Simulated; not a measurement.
# Simulated STM of Pb(311), part 2 of 3

Aim: Tersoff-Hamann images and vacuum spectra of Pb(311).

Plane-wave DFT, r2SCAN, built-in PAW (the session's first sound run).

So far, work function, upper face (eV): step 2 (relaxing the slab) 3.95.

## (3) Images and spectra

This step: plane-wave DFT, r2SCAN, built-in PAW; Tersoff-Hamann images.

In the Tersoff-Hamann model the current follows the density of the states between the Fermi level and the bias, at the tip's place. That density is a faint tail, so the mesh is dense, empty bands are added and converged tightly, and narrow windows give the spectrum.

Input file input.yaml:

```yaml
crystal:
  lattice:
    - [3.50017857, -1.5e-09, 0.0]
    - [-1.7500892825, 5.8043895008, 0.0]
    - [0.0, 0.0, 25.954886934]
  atoms:
    - { symbol: Pb, position: [0.81818182, 0.63636364, 0.327491313] }
    - { symbol: Pb, position: [0.09090909, 0.18181818, 0.3849942086] }
    - { symbol: Pb, position: [0.3534965463, 0.7129430776, 0.4355306059] }
    - { symbol: Pb, position: [0.6204639656, 0.2507219371, 0.5008541609] }
    - { symbol: Pb, position: [0.8924825691, 0.7903975879, 0.5573186264] }
    - { symbol: Pb, position: [0.1496519757, 0.3185090192, 0.6190154654] }
    - { symbol: Pb, position: [0.4282314939, 0.8646429567, 0.6640852458] }
kpoints:
  mp_grid: { grid: [18, 10, 1] }
hamiltonian:
  xc: r2scan
scf:
  occupations: { method: fermi_dirac, width: 0.05 }
  convergence: { dr2_threshold: 1.0e-09 }
  n_extra_bands: 17
efield:
  axis: 3
  dipole_correction: true
  ramp_position: 0.97
  ramp_width: 0.06
output:
  band_densities:
    - { e_range: [-0.05, 0] }
    - { e_range: [-0.4, 0] }
    - { e_range: [-1.2, 0] }
    - { e_range: [0, 0.05] }
    - { e_range: [0, 0.4] }
    - { e_range: [0, 1.2] }
    - { e_range: [-2.0, -1.8] }
    - { e_range: [-1.8, -1.6] }
    - { e_range: [-1.6, -1.4] }
    - { e_range: [-1.4, -1.2] }
    - { e_range: [-1.2, -1.0] }
    - { e_range: [-1.0, -0.8] }
    - { e_range: [-0.8, -0.6] }
    - { e_range: [-0.6, -0.4] }
    - { e_range: [-0.4, -0.2] }
    - { e_range: [-0.2, 0.0] }
    - { e_range: [0.0, 0.2] }
    - { e_range: [0.2, 0.4] }
    - { e_range: [0.4, 0.6] }
    - { e_range: [0.6, 0.8] }
    - { e_range: [0.8, 1.0] }
    - { e_range: [1.0, 1.2] }
    - { e_range: [1.2, 1.4] }
    - { e_range: [1.4, 1.6] }
    - { e_range: [1.6, 1.8] }
    - { e_range: [1.8, 2.0] }
  band_residual_tolerance: 0.0001
  dos: { projected: true, e_range: [-5, 4] }
  write_potential: true
  write_density: true
  volumetric_format: npy
```

Launch:

```sh
$ dft run input.yaml --threads 4 --pin off --max-ram 6144MiB --backend cpu --events-out ev --progress --plain --runs-dir out
```

Numbers of over 12 decimals in the logs are rounded to 6 here.

Log:

```text
[...]
Crystal: 7 atoms, lattice volume = 527.310 Å³
Basis set: ecut = 500 eV, 13389 PW (Γ), exchange–correlation on 108×180×768 points (64 copies of the dense FFT grid, shifted against one another)
Bands: 66, of which v1, the nominal top of the filled ones, is band 49 counted from 1 (48 counted from 0)
Symmetry: 1 space group operations
[...]
k-points: 92 of 180 (time reversal used)
[...]
SCF iter   1: F=—  HF=-83445.135857 eV  |F-HF|=—  |Δ(HF+E_count)|=         —  Δρ=4.47e-3  dr2=9.47e-2  dr2_τ=7.27e-3  ethr=1.77e-3  p=-0.006 e·Å  D=-2.17e-3 V/Å  ΔV_dip=0.06 eV  dr2_dipole=7.70e-4  V_vac-E_F(+/−)=3.74/3.68 eV  ⟨swp⟩=7.0  Hψ=26244  notcnv=0  defer=358
[...]
SCF iter   9: F=-83445.138042 eV  HF=-83445.138042 eV  |F-HF|=1.60e-10  |Δ(HF+E_count)|=   3.93e-9  Δρ=2.81e-7  dr2=8.62e-10  dr2_τ=2.01e-11  ethr=1.02e-12  p=-0.005 e·Å  D=-1.59e-3 V/Å  ΔV_dip=0.04 eV  dr2_dipole=2.95e-13  V_vac-E_F(+/−)=3.91/3.87 eV  ⟨swp⟩=17.8  Hψ=36478  notcnv=0
SCF 1 converged in 9 iterations: F = -83445.138042 eV  dr2 = 8.62e-10
[...]
SCF converged after 9 iterations
Free energy (F): -83445.138042 eV
[...]
Internal energy: -83445.114237 eV  (E = F + TS)
E sigma→0 (E₀):  -83445.126139 eV
Entropy (-TS):   -0.023804 eV (-3.401 meV/atom)
Fermi energy:    2.070613 eV
Dipole field:    D = -0.001592 V/Å  (p = -0.004638 e·Å, saw-weighted, corrected)
Work function:   Φ+ = 3.9112 eV   Φ− = 3.8699 eV
[...]
--- Band table (eV; the first three rows and the last of 92) ---
  k-point 0: bands = [... 45 lower, 0.2499, 0.7298, 1.4249, 2.5850, 2.9066, 4.1205, 5.0001, 5.4327, ... 13 higher]
  k-point 1: bands = [... 45 lower, 0.2841, 0.9617, 1.3562, 2.6712, 3.1004, 3.9926, 5.3339, 5.4256, ... 13 higher]
  k-point 2: bands = [... 45 lower, 0.0283, 1.1158, 1.7383, 2.5896, 3.7569, 3.9989, 5.0604, 5.1069, ... 13 higher]
  k-point 91: bands = [... 45 lower, -0.4772, -0.3511, 0.0303, 0.5256, 2.1302, 2.3640, 2.9171, 3.2666, ... 13 higher]
--- Band densities, each state counted as filled ---
  window                                       electrons  max residual (eV)  cut levels
  e_range: [-0.05, 0]                           0.133333             4.9e-6           0
  e_range: [-0.4, 0]                            1.200000             4.9e-6           0
  e_range: [-1.2, 0]                            4.577778             4.9e-6           0
  e_range: [0, 0.05]                            0.200000             1.1e-5           0
  e_range: [0, 0.4]                             1.388889             4.9e-5           0
  e_range: [0, 1.2]                             4.744444             5.0e-5           0
  e_range: [-2, -1.8]                           0.566667             3.5e-6           0
  e_range: [-1.8, -1.6]                         0.911111             3.5e-6           0
  e_range: [-1.6, -1.4]                         0.677778             3.3e-6           0
  e_range: [-1.4, -1.2]                         0.788889             3.2e-6           0
  e_range: [-1.2, -1]                           1.044444             2.8e-6           0
  e_range: [-1, -0.8]                           0.900000             3.7e-6           0
  e_range: [-0.8, -0.6]                         0.788889             3.7e-6           0
  e_range: [-0.6, -0.4]                         0.644444             3.7e-6           0
  e_range: [-0.4, -0.2]                         0.733333             3.7e-6           0
  e_range: [-0.2, 0]                            0.466667             4.9e-6           0
  e_range: [0, 0.2]                             0.600000             4.9e-5           0
  e_range: [0.2, 0.4]                           0.788889             3.3e-5           0
  e_range: [0.4, 0.6]                           0.988889             5.0e-5           0
  e_range: [0.6, 0.8]                           0.744444             3.2e-5           0
  e_range: [0.8, 1]                             1.022222             3.0e-5           0
  e_range: [1, 1.2]                             0.600000             3.3e-5           0
  e_range: [1.2, 1.4]                           1.200000             3.3e-5           0
  e_range: [1.4, 1.6]                           0.533333             3.2e-5           0
  e_range: [1.6, 1.8]                           0.888889             3.4e-5           0
  e_range: [1.8, 2]                             1.344444             3.5e-5           0
```

Run time: 3.6 min. Hardware: 4 threads of Arm Neoverse V2, shared host; peak memory 4.8 GiB; 14 min of CPU time.

This step gave:

| Item | Value |
| --- | --- |
| energy at zero smearing | -83445.1261 eV |
| work function, upper face | 3.911 eV |
| work function, lower face | 3.870 eV |
| dipole along the normal | -0.004638 e·Å |
| decay constant at -0.05 V | 1.110 Å⁻¹ |
| decay constant at -0.4 V | 1.125 Å⁻¹ |
| decay constant at -1.2 V | 1.149 Å⁻¹ |
| decay constant at +0.05 V | 1.158 Å⁻¹ |
| decay constant at +0.4 V | 1.131 Å⁻¹ |
| decay constant at +1.2 V | 1.056 Å⁻¹ |
| step between the vacuum levels | 0.04131 eV |

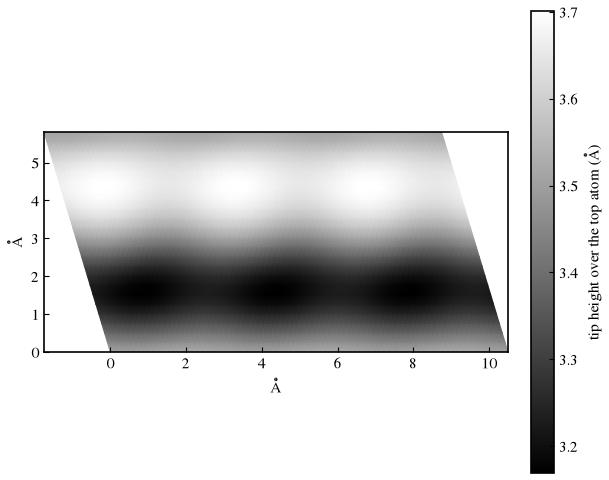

Tip height over the top atom over a1 and a2. Constant current at the density 2.964e-06 e/Å^3, sample bias +0.05 V. The cell is repeated, with its origin at the lower left corner.

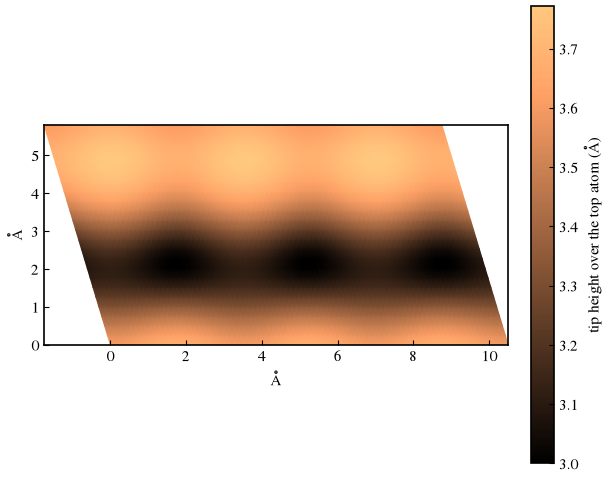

Tip height over the top atom over a1 and a2. Constant current at the density 1.245e-04 e/Å^3, sample bias +1.2 V. The cell is repeated, with its origin at the lower left corner.

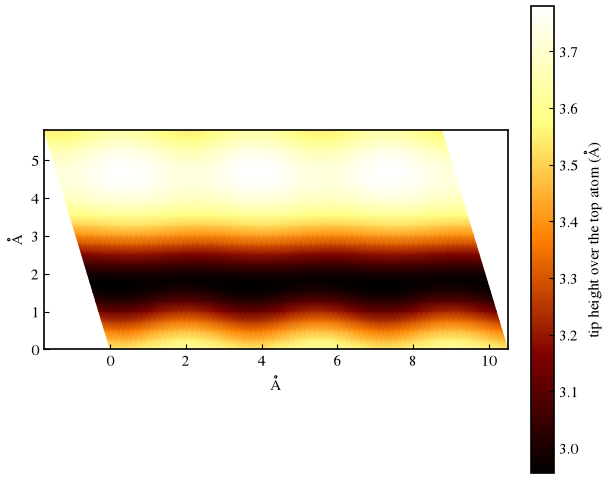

Tip height over the top atom over a1 and a2. Constant current at the density 3.697e-06 e/Å^3, sample bias -0.05 V. The cell is repeated, with its origin at the lower left corner.

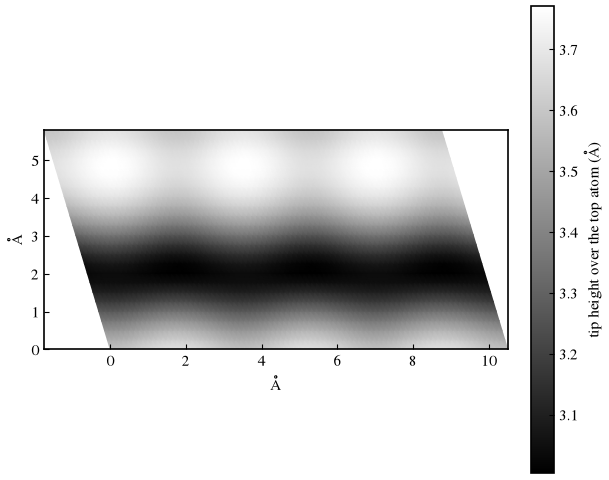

Tip height over the top atom over a1 and a2. Constant current at the density 1.030e-04 e/Å^3, sample bias -1.2 V. The cell is repeated, with its origin at the lower left corner.

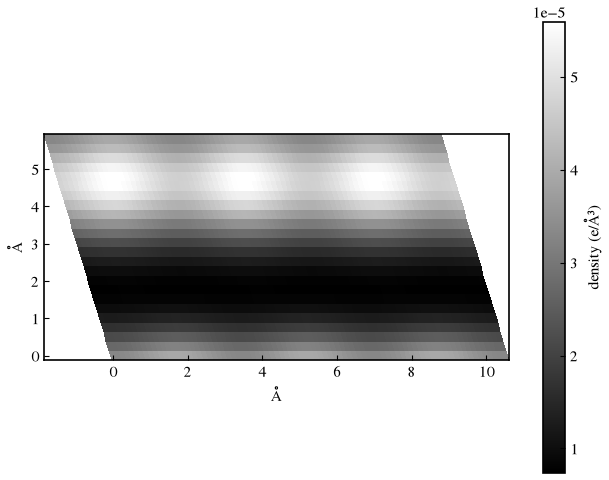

Density over a1 and a2. Constant height 3.5 Å over the top atom, sample bias -0.4 V. The cell is repeated, with its origin at the lower left corner.

The local density of states 4 A over the top atom by energy, zero at the Fermi level; values in e/(Å³ eV):

```csv
energy (eV),mean over the cell,over Pb (atom 7)
-1.90,5.1e-6,9.0e-6
-1.70,9.2e-6,1.6e-5
-1.50,1.2e-5,2.2e-5
-1.30,1.4e-5,2.4e-5
-1.10,1.6e-5,2.9e-5
-0.90,2.5e-5,5.0e-5
-0.70,3.4e-5,5.8e-5
-0.50,4.3e-5,7.0e-5
-0.30,2.3e-5,4.2e-5
-0.10,2.2e-5,3.7e-5
-0.03,2.4e-5,4.0e-5
0.03,1.9e-5,2.4e-5
0.10,1.8e-5,2.9e-5
0.30,2.4e-5,4.0e-5
0.50,3.4e-5,5.4e-5
0.70,3.5e-5,5.7e-5
0.90,6.6e-5,1.1e-4
1.10,4.0e-5,7.5e-5
1.30,1.2e-4,1.9e-4
1.50,6.8e-5,1.1e-4
1.70,1.5e-4,2.1e-4
1.90,5.4e-4,7.6e-4
```

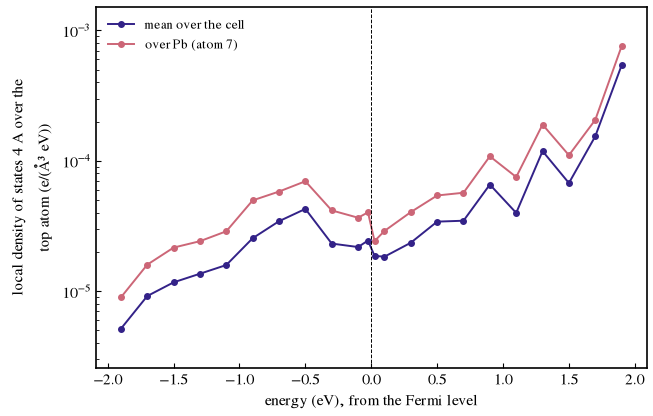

Local density of states 4 A over the top atom against energy.

States from 0 to 0.4 eV. Table of planar mean of the window's density by height over the top atom:

```csv
height over the top atom (Å),planar mean of the window's density (e/Å³)
1.50,0.00175
1.75,0.00110
2.00,6.7e-4
2.25,4.0e-4
2.50,2.4e-4
2.75,1.4e-4
3.00,7.9e-5
3.25,4.5e-5
3.50,2.6e-5
3.75,1.5e-5
4.00,8.4e-6
4.25,4.8e-6
4.50,2.7e-6
4.75,1.5e-6
5.00,8.6e-7
5.25,4.9e-7
5.50,2.8e-7
5.75,1.6e-7
6.00,8.9e-8
6.25,5.1e-8
6.50,2.9e-8
6.75,1.6e-8
7.00,9.4e-9
```

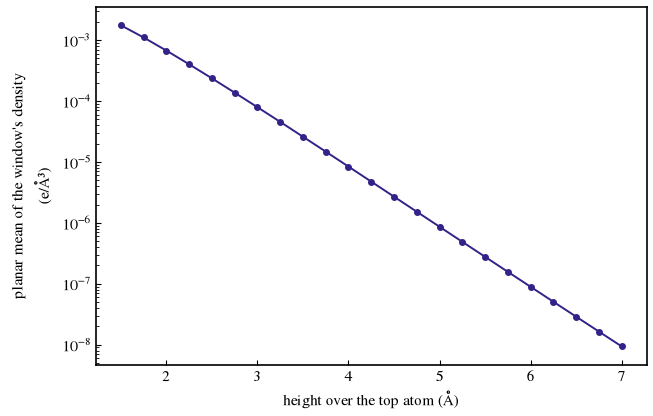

Planar mean of the window's density, plotted against height over the top atom.

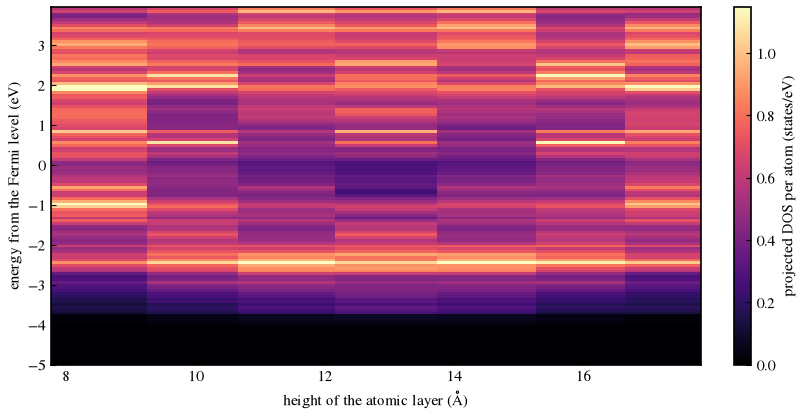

Projected DOS per atom over height of the atomic layer and energy from the Fermi level. Layers: Pb Pb Pb Pb Pb Pb Pb from below.

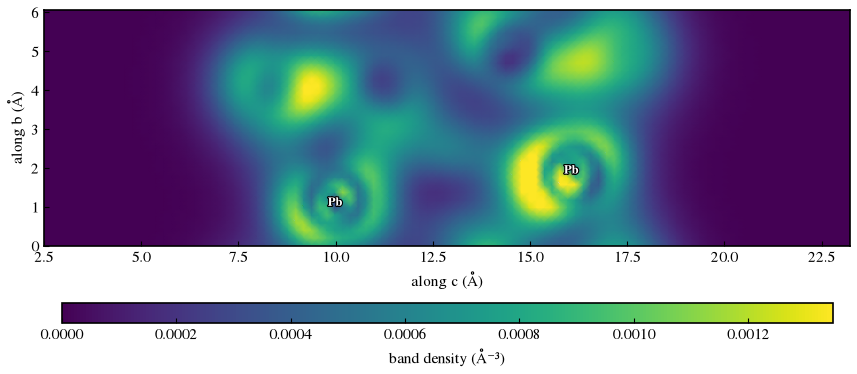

Band density in the cb plane at fractional x = 0.091, with atoms of Pb within 0.2 Å of it. The far vacuum is left out of the map.

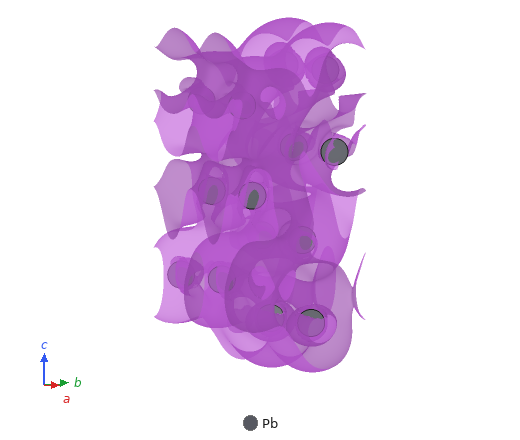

Surface of band density = 4.8e-4 Å⁻³, which holds about 70 % of the integral of its size. 2×1×1 cells are drawn.

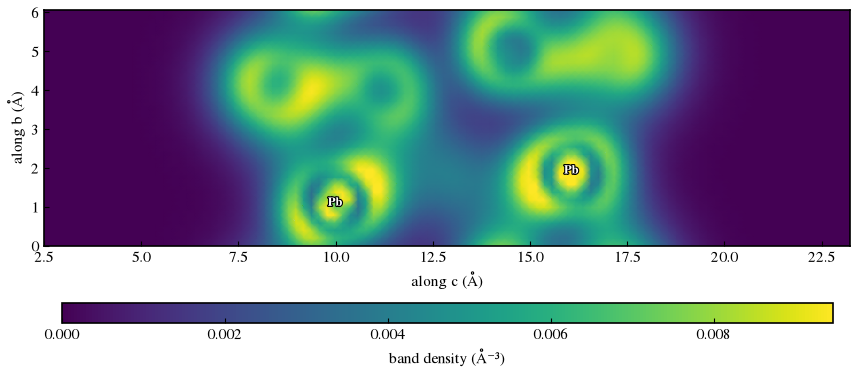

Band density in the cb plane at fractional x = 0.091, with atoms of Pb within 0.2 Å of it. The far vacuum is left out of the map.

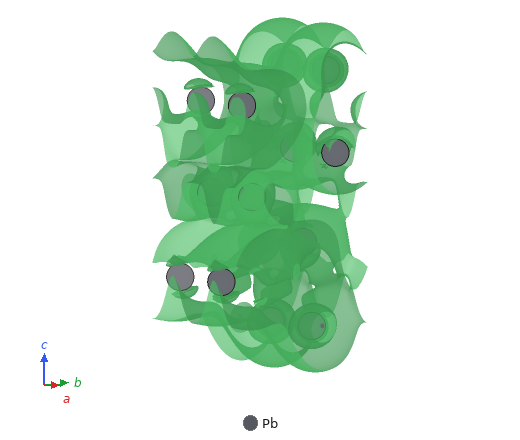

Surface of band density = 0.0045 Å⁻³, which holds about 70 % of the integral of its size. 2×1×1 cells are drawn.

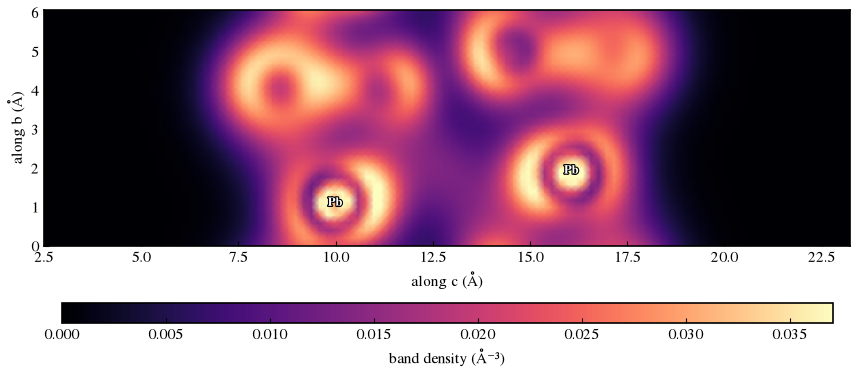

Band density in the cb plane at fractional x = 0.091, with atoms of Pb within 0.2 Å of it. The far vacuum is left out of the map.

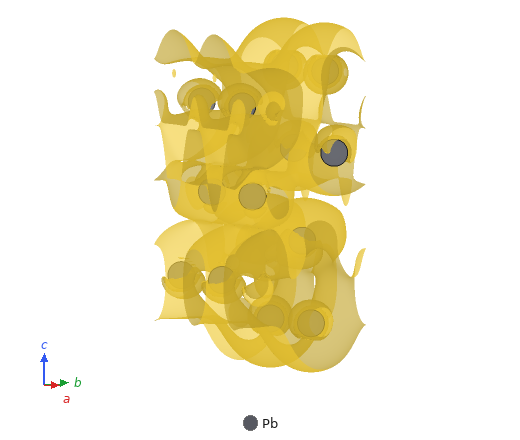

Surface of band density = 0.017 Å⁻³, which holds about 70 % of the integral of its size. 2×1×1 cells are drawn.

By hand: a state at energy E under a flat barrier decays with κ = 0.512 √(barrier in eV) Å⁻¹. For the window at +0.05 V the mean barrier is 3.91 − (+0.03) = 3.89 eV, so κ = 1.01 Å⁻¹ for states at the zone centre; the fit gives 1.16 Å⁻¹. It is larger, as for states with momentum along the surface, which decay faster.

Over the biases and setpoints the corrugation runs from 0.54 to 1.00 Å.

(Part 2 of 3 ends here.)

[Logs are printed without paths, hosts, clocks, repeated set-up lines and the standing remarks that a program may print on its own settings, such as how far it seeks lower states.]

[Hosts, paths, dates, database ids (printed as entryN), source tags and the programs' standing remarks are cut or masked in the printed files.]
